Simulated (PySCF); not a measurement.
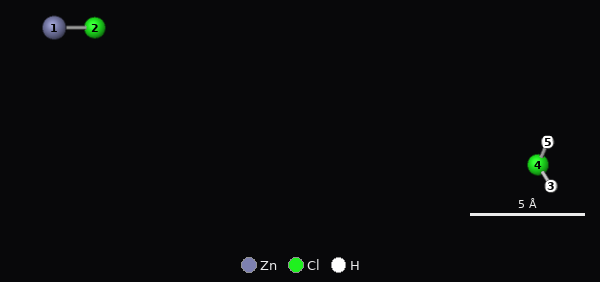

The structure as given in the input (ball-and-stick view, seen at a tilt; atoms are numbered from 1 in the order of the input). Sticks mark near contacts. Bond lengths as drawn: Cl–H 1.32 Å and Cl–Zn 2.08 Å.

Interaction-energy calculation, with input and output: ZnH$_{2}$Cl$_{2}$ (charge +2)

System: ZnH$_{2}$Cl$_{2}$, charge +2.
Method: MP2/aug-cc-pVTZ interaction energy, counterpoise and uncorrected, gas phase (PySCF 2.14.0).

The run did not end well. The geometry comes from this level: PBE0-D3(BJ)/def2-SVPD.

**Input file**
```
{"job": {"kind": "inter", "xc": "MP2", "basis": "aug-cc-pVTZ"}, "charge": 2, "multiplicity": 1, "parts": [{"atoms": "0-0", "charge": 2, "multiplicity": 1}, {"atoms": "1-2", "charge": 0, "multiplicity": 1}, {"atoms": "3-4", "charge": 0, "multiplicity": 1}]}
Zn     4.332750    -2.597509    17.860703
Cl     4.525462    -1.785677    15.959275
H     -2.235524     0.603656   -17.665455
Cl    -3.431984     1.113908   -17.442615
H     -2.973556     2.219918   -16.887622
```

The first line tells a small driver script what to run in PySCF; the rest is the geometry in Å.

Hardware: 1 CPU thread, shared host.

Run as:
```bash
OMP_NUM_THREADS=1 python <driver script> task.json out
```

**What the program printed**
```
part 1, own basis, geometry of the cluster
final grid: 13040 points
cycle   1  E = -1776.9370957987  dE =  4.938e-01  |g| = 4.099e-01  |ddm| = 2.625e+00
cycle   2  E = -1776.9445569541  dE = -7.461e-03  |g| = 5.101e-01  |ddm| = 2.411e-01
cycle   3  E = -1776.9573015672  dE = -1.274e-02  |g| = 6.629e-02  |ddm| = 2.999e-01
cycle   4  E = -1776.9575488443  dE = -2.473e-04  |g| = 2.577e-03  |ddm| = 4.783e-02
cycle   5  E = -1776.9575498585  dE = -1.014e-06  |g| = 1.527e-04  |ddm| = 2.666e-03
cycle   6  E = -1776.9575498606  dE = -2.113e-09  |g| = 1.180e-05  |ddm| = 1.115e-04
cycle   7  E = -1776.9575498606  dE = -1.364e-11  |g| = 3.302e-07  |ddm| = 1.179e-05
converged SCF energy = -1776.9575498606

part 2, own basis, geometry of the cluster
final grid: 17120 points
cycle   1  E = -459.5467722509  dE =  4.509e-02  |g| = 3.308e-01  |ddm| = 1.775e+00
cycle   2  E = -456.0710340614  dE =  3.476e+00  |g| = 1.281e+00  |ddm| = 4.837e+00
cycle   3  E = -459.2958309560  dE = -3.225e+00  |g| = 5.793e-01  |ddm| = 3.758e+00
cycle   4  E = -459.3344413586  dE = -3.861e-02  |g| = 5.027e-01  |ddm| = 3.103e-01
cycle   5  E = -459.5449993443  dE = -2.106e-01  |g| = 3.396e-01  |ddm| = 2.396e+00
cycle   6  E = -459.5443912645  dE =  6.081e-04  |g| = 3.415e-01  |ddm| = 6.208e-02
cycle   7  E = -459.5412636251  dE =  3.128e-03  |g| = 3.534e-01  |ddm| = 1.160e-01
cycle   8  E = -459.5468257285  dE = -5.562e-03  |g| = 3.301e-01  |ddm| = 6.989e-02
cycle   9  E = -459.3023088659  dE =  2.445e-01  |g| = 5.636e-01  |ddm| = 2.422e+00
cycle  10  E = -459.3004566433  dE =  1.852e-03  |g| = 5.683e-01  |ddm| = 1.699e-02
cycle  11  E = -459.3033663929  dE = -2.910e-03  |g| = 5.626e-01  |ddm| = 1.540e-02
...
cycle 153  E = -459.5352176278  dE = -2.893e-02  |g| = 3.711e-01  |ddm| = 2.832e-01
cycle 154  E = -459.5760760255  dE = -4.086e-02  |g| = 1.683e-01  |ddm| = 5.463e-01
cycle 155  E = -459.5858045076  dE = -9.728e-03  |g| = 7.749e-02  |ddm| = 2.319e-01
cycle 156  E = -459.1916874707  dE =  3.941e-01  |g| = 7.463e-01  |ddm| = 2.593e+00
cycle 157  E = -459.1828932199  dE =  8.794e-03  |g| = 7.589e-01  |ddm| = 7.215e-02
cycle 158  E = -459.1816514250  dE =  1.242e-03  |g| = 7.603e-01  |ddm| = 5.034e-02
cycle 159  E = -459.1848223889  dE = -3.171e-03  |g| = 7.558e-01  |ddm| = 3.255e-02
cycle 160  E = -459.1907004638  dE = -5.878e-03  |g| = 7.471e-01  |ddm| = 3.713e-02
not converged; second-order solver
second-order solver failed: KeyError
SCF not converged, last energy = -459.1907004638

part 3, own basis, geometry of the cluster
final grid: 17120 points
cycle   1  E = -460.0882002551  dE = -1.232e-01  |g| = 2.151e-01  |ddm| = 1.835e+00
cycle   2  E = -460.1039170256  dE = -1.572e-02  |g| = 8.416e-02  |ddm| = 4.477e-01
cycle   3  E = -460.1057764049  dE = -1.859e-03  |g| = 1.711e-02  |ddm| = 9.732e-02
cycle   4  E = -460.1059743564  dE = -1.980e-04  |g| = 5.419e-03  |ddm| = 2.619e-02
cycle   5  E = -460.1059977877  dE = -2.343e-05  |g| = 1.046e-03  |ddm| = 9.991e-03
cycle   6  E = -460.1059985972  dE = -8.095e-07  |g| = 2.542e-04  |ddm| = 1.990e-03
cycle   7  E = -460.1059986421  dE = -4.488e-08  |g| = 3.169e-05  |ddm| = 7.031e-04
cycle   8  E = -460.1059986426  dE = -5.336e-10  |g| = 5.457e-06  |ddm| = 7.534e-05
converged SCF energy = -460.1059986426

part 1, own basis, relaxed alone: E = -1776.9575498606 (as before)

part 2, own basis, relaxed alone
final grid: 17120 points
cycle   1  E = -460.0903654742  dE = -9.936e-02  |g| = 2.120e-01  |ddm| = 1.854e+00
cycle   2  E = -460.1054108896  dE = -1.505e-02  |g| = 8.109e-02  |ddm| = 4.464e-01
cycle   3  E = -460.1071359802  dE = -1.725e-03  |g| = 1.679e-02  |ddm| = 9.372e-02
cycle   4  E = -460.1073242386  dE = -1.883e-04  |g| = 5.232e-03  |ddm| = 2.583e-02
cycle   5  E = -460.1073457910  dE = -2.155e-05  |g| = 9.893e-04  |ddm| = 9.505e-03
cycle   6  E = -460.1073464968  dE = -7.058e-07  |g| = 2.413e-04  |ddm| = 1.841e-03
cycle   7  E = -460.1073465372  dE = -4.038e-08  |g| = 3.090e-05  |ddm| = 6.688e-04
cycle   8  E = -460.1073465377  dE = -5.189e-10  |g| = 5.372e-06  |ddm| = 7.685e-05
converged SCF energy = -460.1073465377

part 3, own basis, relaxed alone: E = -460.1073465377 (as before)
```

**What the run reported**

- outcome: not converged
- wall time: 2.1 s
- peak memory: 0.32 GiB

The run did not converge. At least one of its steps failed, so the values that rest on that step are not results. Checks after the run noted: the SCF of a part did not converge.

Hardware: one thread of Arm Neoverse V1. The machine was shared with other jobs.
